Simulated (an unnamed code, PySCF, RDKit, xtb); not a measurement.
# Which structure has the formula [LiAlSi2H3]−?, part 2 of 3

Given the formula [LiAlSi2H3]− (charge -1) and nothing else, which arrangement of the atoms is the most stable in the gas at 400 K, and what are its properties?

xtb, the unnamed code and PySCF; isolated molecules.

## (6) Third filter: density-functional geometries

4 candidates are relaxed at r2SCAN-D4/def2-SVPD (chosen among the lowest in one piece). The first, c095ar:

The input, input.yaml:

```yaml
crystal:
  periodic: [false, false, false]
  atoms:
    - symbol: Al
      position_ang: [-1.202055, -0.964347, -0.200732]
    - symbol: Li
      position_ang: [-1.697003, 1.744729, -0.247349]
    - symbol: Si
      position_ang: [-4.365984, 1.964870, -0.514976]
    - symbol: Si
      position_ang: [-3.490176, 0.027957, -0.425221]
    - symbol: H
      position_ang: [-0.908895, -1.742040, 1.188387]
    - symbol: H
      position_ang: [-0.388063, 0.529552, -0.117696]
    - symbol: H
      position_ang: [-0.643930, -1.736656, -1.509316]
basis:
  gaussian: {orbitals: def2-SVPD}
total_charge: -1
hamiltonian: {xc: {name: r2SCAN}, dispersion: d4}
scf: {lower_state_search: off}
relax: {f_tol: 0.003}
```

Started as:

```
$ dft run input.yaml --threads 2 --pin off --max-ram 4350MiB --events-out events.jsonl --progress --plain --runs-dir runs
```

Output (excerpt; [...] marks lines left out):

```text
Warning: RAYON_NUM_THREADS=2 ignored (pool sized by the plan → 2); use --threads N
[...]
Functional definition: r2SCAN
  name "r2SCAN"
[...]
1026 factors; their error is unknown
[...]
mean field -22596.89703296 eV, -830.4206492343 hartree, gradient 5.1e-7 eV, S^2 0.000000; 0 other end points of the search recorded, 0 dependent functions left out
[...]
reference -22596.89705359 eV, -830.4206499924 hartree; 24, 24 occupied and 84, 84 virtual orbitals, 1026 factors
[...]
Atom 3 at    -3.490409     0.027851    -0.425264 Å, force     0.000280    -0.000117    -0.000651 eV/Å
Atom 4 at    -0.909217    -1.741568     1.188636 Å, force    -0.000005     0.000051    -0.000254 eV/Å
Atom 5 at    -0.388344     0.529247    -0.117963 Å, force    -0.000125     0.000511    -0.000138 eV/Å
Atom 6 at    -0.643438    -1.736505    -1.509443 Å, force     0.000026    -0.000303     0.000501 eV/Å
Dipole moment:     0.416452     0.449896     0.041920 e Å
Checks for a lower state left out: stability, starts, cluster_reference, orbital_swaps, neighbouring_geometries, increment
```

It took 5.4 s on 2 threads of Arm Neoverse V1, shared host.

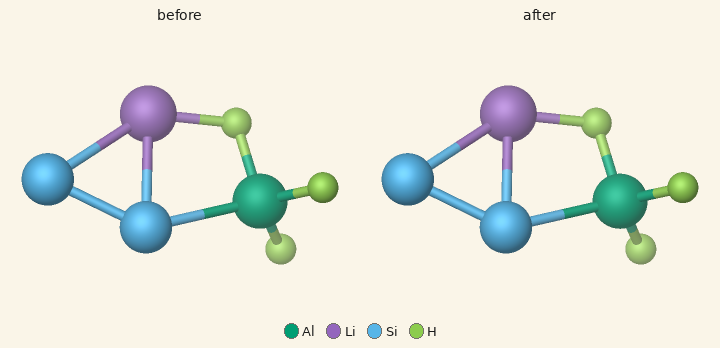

Before and after, at one scale.

After the run. Bond lengths: Al1–Si4 2.504 Å, Li2–Si4 2.490 Å, Si3–Si4 2.128 Å, Al1–H5 1.619 Å, Al1–H6 1.703 Å, Al1–H7 1.619 Å. Angles: Al1–Si4–Li2 67.0°, Al1–Si4–Si3 137.8°, Li2–Si4–Si3 70.8°, Si4–Al1–H5 115.6°, Si4–Al1–H6 95.4°, Si4–Al1–H7 115.6°, H5–Al1–H6 107.0°, H5–Al1–H7 113.7°, H6–Al1–H7 107.0°. H6 bridges Al1 and Li2 (1.703 and 1.790 Å).

## (7) After refinement

```csv
label,spin,r2SCAN-D4/def2-SVPD (kcal/mol),"r2SCAN-D4/def2-SVPD, relaxed (kcal/mol)",time,note
c095ar,singlet,-28.2,0.0,5.4 s,H-bridged
c013ar,singlet,-22.6,5.6,7.8 s,H-bridged
c948ar,singlet,-18.3,9.9,5.4 s,
c751ar,singlet,-14.6,13.6,5.1 s,
```

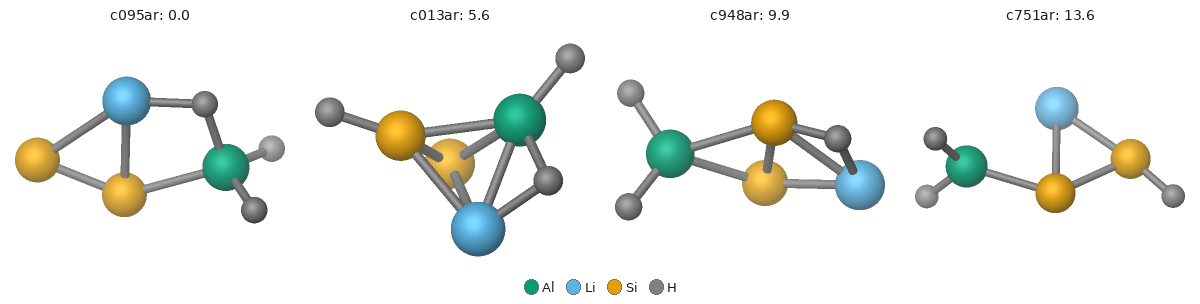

The relaxed structures, with energies at r2SCAN-D4/def2-SVPD in kcal/mol.

## (8) Are they minima? Harmonic frequencies

The lowest few in one piece go on as finalists (c751ar drops out). Harmonic vibrations at r2SCAN-D4/def2-SVPD test each finalist and give the zero-point energy and the thermal terms. The first, c095ar:

The input, input.yaml:

```yaml
crystal:
  periodic: [false, false, false]
  atoms:
    - {symbol: Al, position_ang: [-1.202184, -0.964668, -0.200896]}
    - {symbol: Li, position_ang: [-1.696286, 1.744943, -0.247271]}
    - {symbol: Si, position_ang: [-4.366229, 1.964765, -0.514702]}
    - {symbol: Si, position_ang: [-3.490409, 0.027851, -0.425264]}
    - {symbol: H, position_ang: [-0.909217, -1.741568, 1.188636]}
    - {symbol: H, position_ang: [-0.388344, 0.529247, -0.117963]}
    - {symbol: H, position_ang: [-0.643438, -1.736505, -1.509443]}
basis:
  gaussian:
    orbitals: def2-SVPD
total_charge: -1
hamiltonian:
  xc: {name: r2SCAN}
  dispersion: d4
scf:
  lower_state_search: off
phonons: {}
```

Started as:

```
$ dft run input.yaml --threads 2 --pin off --max-ram 4350MiB --events-out events.jsonl --progress --plain --runs-dir runs
```

Output (excerpt; [...] marks lines left out):

```text
Warning: RAYON_NUM_THREADS=2 ignored (pool sized by the plan → 2); use --threads N
[... 2 set-up lines as earlier in the session ...]
[...]
1026 factors; their error is unknown
[...]
mean field -22596.89703443 eV, -830.4206492883 hartree, gradient 5.3e-7 eV, S^2 0.000000; 0 other end points of the search recorded, 0 dependent functions left out
[...]
reference -22596.89705505 eV, -830.4206500463 hartree; 24, 24 occupied and 84, 84 virtual orbitals, 1026 factors
[...]
Atom 5 at    -0.388344     0.529247    -0.117963 Å, force    -0.000124     0.000515    -0.000137 eV/Å
Atom 6 at    -0.643438    -1.736505    -1.509443 Å, force     0.000024    -0.000300     0.000505 eV/Å
Dipole moment:     0.416451     0.449896     0.041920 e Å
Vibrations: 71.81 159.31 238.43 288.94 327.97 424.78 428.56 577.75 617.91 733.58 755.38 1006.25 1475.67 1775.67 1797.90 cm⁻¹, zero-point energy 0.662070 eV
Checks for a lower state left out: stability, starts, cluster_reference, orbital_swaps, neighbouring_geometries, increment
```

Wall time 93 s (2 threads of Arm Neoverse V1, shared host).

## (9) Thermal terms of the finalists

At 400 K and 1 atm, ideal gas, rigid rotor and harmonic oscillator:

```csv
label,SMILES,spin,point group,lowest mode (cm⁻¹),zero-point (kcal/mol),G − E (kcal/mol)
c095ar,[H]1[AlH2][Si]2[Si][Li]12 ‡,singlet,Cs,72,15.3,-12.6
c013ar,[H]1[Li][SiH]2[Si][AlH]12 ‡,singlet,C1,60,15.3,-12.8
c948ar,[H]1[Li][Si]2[AlH2][Si]12 ‡,singlet,C1,80,15.0,-13.1
```

Chiral structures get −RT ln 2 for their mirror image.

‡ marks the bonded skeleton alone, with all bonds drawn single: no Lewis structure was assigned that passes a check against the bond lengths.

## (10) Energies at the top level

Single points at CCSD(T)/def2-SVPD + MP2/def2-TZVPPD - MP2/def2-SVPD on the refined geometries decide the order.

c095ar, CCSD(T)/def2-SVPD:

input.yaml, as its differences from that of step 8:

```diff
@@ -1 +1,3 @@
+basis:
+  gaussian: {orbitals: def2-SVPD}
 crystal:
@@ -10,11 +12,3 @@
     - {symbol: H, position_ang: [-0.643438, -1.736505, -1.509443]}
-basis:
-  gaussian:
-    orbitals: def2-SVPD
 total_charge: -1
-hamiltonian:
-  xc: {name: r2SCAN}
-  dispersion: d4
-scf:
-  lower_state_search: off
-phonons: {}
+correlation: {method: ccsd_t, frozen_orbitals: {Li: 0, H: 0, Si: 5, Al: 5}}
```

Started as:

```
$ dft run input.yaml --threads 2 --pin off --max-ram 4350MiB --events-out events.jsonl --progress --plain --runs-dir runs
```

Output (excerpt; [...] marks lines left out):

```text
Warning: RAYON_NUM_THREADS=2 ignored (pool sized by the plan → 2); use --threads N
Functional definition: HF
  name "HF"
[...]
1076 factors; integrals over basis functions are off by at most 9.3e-4 eV
[...]
mean field -22550.05202442 eV, -828.6991269231 hartree, gradient 7.2e-6 eV, S^2 0.000000; 2 other end points of the search recorded, 0 dependent functions left out; unrestricted orbitals would lower it
15 core orbitals not correlated: weight in the atoms' cores, before any rotation towards them, 1.000 or more for the frozen orbitals, at most 0.000 for the correlated occupied ones
reference -22550.05202442 eV, -828.6991269231 hartree; 9, 9 occupied and 84, 84 virtual orbitals, 1076 factors
second order -8.42129638 eV of doubles, -0.00000000 eV of singles
cycle   1  -8.99005950 eV  change   -5.7e-1 eV  update   1.2e-1
[...]
cycle  12  -9.49686536 eV  change    3.1e-6 eV  update   1.1e-5
perturbative correction -0.57332081 eV, -0.0210691512 hartree
Total energy: -22560.12221059 eV, -829.0691994392 hartree
```

Wall time 7.2 s (2 threads of Arm Neoverse V1, shared host).

## (11) c095ar at MP2/def2-TZVPPD

The input, input.yaml:

```yaml
crystal:
  periodic: [false, false, false]
  atoms:
    - symbol: Al
      position_ang: [-1.202184, -0.964668, -0.200896]
    - symbol: Li
      position_ang: [-1.696286, 1.744943, -0.247271]
    - symbol: Si
      position_ang: [-4.366229, 1.964765, -0.514702]
    - symbol: Si
      position_ang: [-3.490409, 0.027851, -0.425264]
    - symbol: H
      position_ang: [-0.909217, -1.741568, 1.188636]
    - symbol: H
      position_ang: [-0.388344, 0.529247, -0.117963]
    - symbol: H
      position_ang: [-0.643438, -1.736505, -1.509443]
basis:
  gaussian:
    orbitals: def2-TZVPPD.json
correlation:
  method: mp2
  frozen_orbitals: {Li: 0, H: 0, Si: 5, Al: 5}
total_charge: -1
```

The basis set def2-TZVPPD is read from a file made from the Basis Set Exchange's data (not shown).

Started as:

```
$ dft run input.yaml --threads 2 --pin off --max-ram 4350MiB --events-out events.jsonl --progress --plain --runs-dir runs
```

Output (excerpt; [...] marks lines left out):

```text
Warning: RAYON_NUM_THREADS=2 ignored (pool sized by the plan → 2); use --threads N
[... 2 set-up lines as earlier in the session ...]
[...]
1284 factors; integrals over basis functions are off by at most 1.3e-3 eV
[...]
mean field -22557.77626470 eV, -828.9829875178 hartree, gradient 6.6e-6 eV, S^2 0.000000; 2 other end points of the search recorded, 0 dependent functions left out; unrestricted orbitals would lower it
15 core orbitals not correlated: weight in the atoms' cores, before any rotation towards them, 1.000 or more for the frozen orbitals, at most 0.000 for the correlated occupied ones
reference -22557.77626470 eV, -828.9829875178 hartree; 9, 9 occupied and 193, 193 virtual orbitals, 1284 factors
second order -10.66336443 eV of doubles, -0.00000000 eV of singles
Total energy: -22568.43962913 eV, -829.3748589327 hartree
```

It took 6.6 s on 2 threads of Arm Neoverse V1, shared host.

## (12) c013ar at CCSD(T)/def2-SVPD

The input, input.yaml:

```yaml
basis:
  gaussian: {orbitals: def2-SVPD}
crystal:
  periodic: [false, false, false]
  atoms:
    - {symbol: Al, position_ang: [-1.060329, -0.189871, -1.046134]}
    - {symbol: Li, position_ang: [-3.312006, 0.722771, -0.995768]}
    - {symbol: Si, position_ang: [-1.199471, 1.571076, 0.812042]}
    - {symbol: Si, position_ang: [-2.290633, -0.368902, 1.043270]}
    - {symbol: H, position_ang: [-2.682904, -1.092157, 2.327216]}
    - {symbol: H, position_ang: [0.199629, -0.929739, -1.734056]}
    - {symbol: H, position_ang: [-2.263474, -0.014332, -2.232835]}
total_charge: -1
correlation: {method: ccsd_t, frozen_orbitals: {Li: 0, H: 0, Si: 5, Al: 5}}
```

Started as:

```
$ dft run input.yaml --threads 2 --pin off --max-ram 4350MiB --events-out events.jsonl --progress --plain --runs-dir runs
```

Output (excerpt; [...] marks lines left out):

```text
Warning: RAYON_NUM_THREADS=2 ignored (pool sized by the plan → 2); use --threads N
[... 2 set-up lines as earlier in the session ...]
[...]
1076 factors; integrals over basis functions are off by at most 9.7e-4 eV
[...]
mean field -22549.63843675 eV, -828.6839278565 hartree, gradient 1.4e-6 eV, S^2 0.000000; 0 other end points of the search recorded, 0 dependent functions left out; unrestricted orbitals would lower it
15 core orbitals not correlated: weight in the atoms' cores, before any rotation towards them, 1.000 or more for the frozen orbitals, at most 0.000 for the correlated occupied ones
reference -22549.63843675 eV, -828.6839278565 hartree; 9, 9 occupied and 84, 84 virtual orbitals, 1076 factors
second order -8.33170113 eV of doubles, -0.00000000 eV of singles
cycle   1  -8.99423836 eV  change   -6.6e-1 eV  update   1.1e-1
[...]
cycle  13  -9.44014955 eV  change   -1.7e-5 eV  update   1.3e-5
perturbative correction -0.54595801 eV, -0.0200635869 hartree
Total energy: -22559.62454431 eV, -829.0509105405 hartree
```

Run time: 7.5 s. Hardware: 2 threads of Arm Neoverse V1, shared host.

For c095ar, c013ar, c948ar the log finds that unrestricted Hartree-Fock orbitals lie lower, a sign to watch the closed-shell reference there.

## (13) The ranking

Energies in kcal/mol from c095ar; G adds the thermal terms to the CCSD(T)/def2-SVPD + MP2/def2-TZVPPD - MP2/def2-SVPD energy. The columns left of the relaxed level are at the tight-binding geometries, except for labels with r, relaxed at the screening level.

```csv
label,SMILES,spin,r2SCAN-D4/def2-SVPD,"r2SCAN-D4/def2-SVPD, relaxed",HF/def2-SVPD,MP2/def2-SVPD,CCSD(T)/def2-SVPD + MP2/def2-TZVPPD - MP2/def2-SVPD,G,share at equilibrium,T1
c095ar,[H]1[AlH2][Si]2[Si][Li]12 ‡,singlet,0.0,0.0,0.0,0.0,0.0,0.0,100.0 %,0.018
c013ar,[H]1[Li][SiH]2[Si][AlH]12 ‡,singlet,5.6,5.6,9.5,11.6,9.1,8.9,< 0.1 %,0.020
c948ar,[H]1[Li][Si]2[AlH2][Si]12 ‡,singlet,9.9,9.9,14.3,15.2,14.2,13.6,< 0.1 %,0.018
```

‡ marks the bonded skeleton alone, with all bonds drawn single: no Lewis structure was assigned that passes a check against the bond lengths.

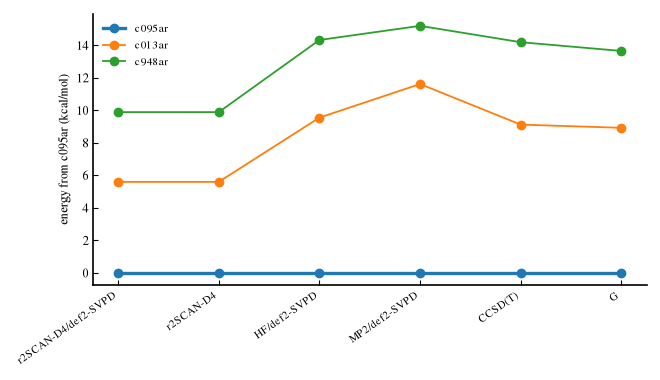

The finalists at each level, measured from c095ar.

Lowest found: c095ar, `[H]1[AlH2][Si]2[Si][Li]12` ‡, a singlet of point group Cs. Bond lengths: Al1–Si4 2.504 Å, Li2–Si4 2.490 Å, Si3–Si4 2.128 Å, Al1–H5 1.619 Å, Al1–H6 1.703 Å, Al1–H7 1.619 Å. Angles: Al1–Si4–Li2 67.0°, Al1–Si4–Si3 137.8°, Li2–Si4–Si3 70.8°, Si4–Al1–H5 115.6°, Si4–Al1–H6 95.4°, Si4–Al1–H7 115.6°, H5–Al1–H6 107.0°, H5–Al1–H7 113.7°, H6–Al1–H7 107.0°. H6 bridges Al1 and Li2 (1.703 and 1.790 Å).

```xyz
7

Al   -1.2022   -0.9647   -0.2009
Li   -1.6963    1.7449   -0.2473
Si   -4.3662    1.9648   -0.5147
Si   -3.4904    0.0279   -0.4253
H    -0.9092   -1.7416    1.1886
H    -0.3883    0.5292   -0.1180
H    -0.6434   -1.7365   -1.5094
```

‡ marks the bonded skeleton alone, with all bonds drawn single: no Lewis structure was assigned that passes a check against the bond lengths.

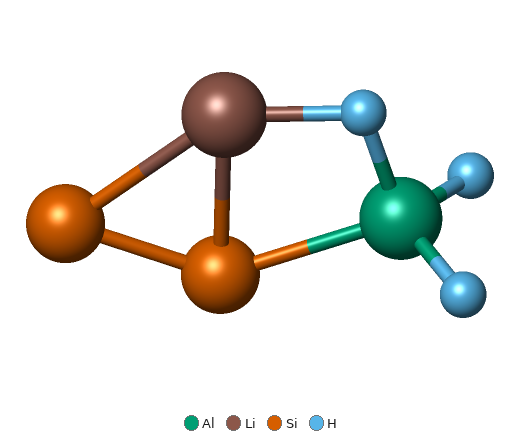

The lowest structure found, seen from a chosen angle (aluminium teal, lithium brown, silicon orange, hydrogen blue).

## (14) Density, orbitals and dipole (PBE0/def2-TZVPD)

The input, input.yaml:

```yaml
crystal:
  periodic: [false, false, false]
  atoms:
    - {symbol: Al, position_ang: [-1.202184, -0.964668, -0.200896]}
    - {symbol: Li, position_ang: [-1.696286, 1.744943, -0.247271]}
    - {symbol: Si, position_ang: [-4.366229, 1.964765, -0.514702]}
    - {symbol: Si, position_ang: [-3.490409, 0.027851, -0.425264]}
    - {symbol: H, position_ang: [-0.909217, -1.741568, 1.188636]}
    - {symbol: H, position_ang: [-0.388344, 0.529247, -0.117963]}
    - {symbol: H, position_ang: [-0.643438, -1.736505, -1.509443]}
basis:
  gaussian:
    orbitals: def2-TZVPD
total_charge: -1
hamiltonian:
  xc: {name: PBE0}
output: {forces: true, orbitals: {seedname: orbitals}}
```

Started as:

```
$ dft run input.yaml --threads 2 --pin off --max-ram 4350MiB --events-out events.jsonl --progress --plain --runs-dir runs
```

Output (excerpt; [...] marks lines left out):

```text
Warning: RAYON_NUM_THREADS=2 ignored (pool sized by the plan → 2); use --threads N
Functional definition: PBE0
  name "PBE0"
[...]
1204 factors; their error is unknown
[...]
mean field -22596.51524098 eV, -830.4066186378 hartree, gradient 2.2e-5 eV, S^2 0.000000; 0 other end points of the search recorded, 0 dependent functions left out
[...]
reference -22596.51528997 eV, -830.4066204382 hartree; 24, 24 occupied and 149, 149 virtual orbitals, 1204 factors
[...]
Atom 2 at    -4.366229     1.964765    -0.514702 Å, force     0.134157    -0.235397     0.014171 eV/Å
Atom 3 at    -3.490409     0.027851    -0.425264 Å, force    -0.084933     0.283728    -0.009315 eV/Å
Atom 4 at    -0.909217    -1.741568     1.188636 Å, force    -0.011845     0.014384    -0.026123 eV/Å
Atom 5 at    -0.388344     0.529247    -0.117963 Å, force     0.009280     0.021142     0.000868 eV/Å
Atom 6 at    -0.643438    -1.736505    -1.509443 Å, force    -0.016579     0.013914     0.023634 eV/Å
Dipole moment:     0.439510     0.444417     0.044188 e Å
```

It took 5.1 s on 2 threads of Arm Neoverse V1, shared host.

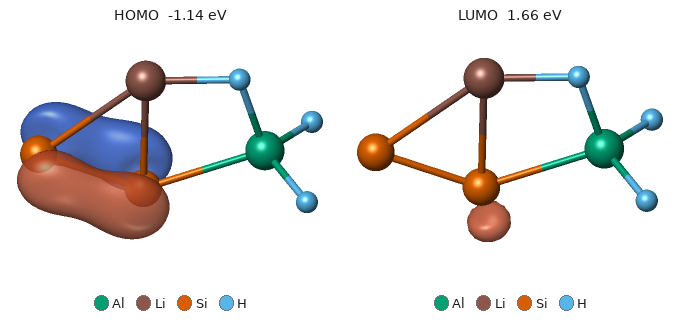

Frontier orbitals of this run, surfaces at ±0.2 Å^-3/2.

(Part 2 of 3 ends here.)
